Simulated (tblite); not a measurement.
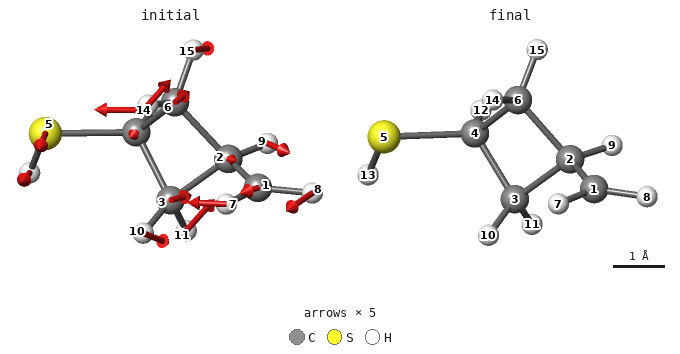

The structure of C₅H₉S (multiplicity 2) before (left) and after (right) a relaxation, at one scale. The red arrows give the displacements, 5 times their true length.

The picture is a ball-and-stick view, seen at a tilt.

These are results of tblite 0.8.0, GFN2-xTB geometry optimisation, gas phase, not measurements. 

**What changed between the two?**

The energy falls by 0.166 eV in 71 geometry steps. The atom that moves furthest after the best rigid fit is H12 (0.23 Å). Largest moves by element: H 0.23 Å, S 0.18 Å, C 0.13 Å. Some distances before and after: C4–C6 1.547 → 1.527 Å, C4–S5 1.810 → 1.829 Å, C2–H9 1.108 → 1.091 Å, C1–H7 1.090 → 1.074 Å. Bond angles that change, for instance: S5–C4–H12 114.0° → 107.5°, C4–C3–H10 115.7° → 112.2°, C3–C4–S5 113.5° → 116.8°.

Run time: the GFN2-xTB geometry optimisation behind this (15 atoms in its input) took 0.36 s (wall time) on one thread of Arm Neoverse V1, with a peak memory of 0.18 GiB. The host was shared with other jobs.
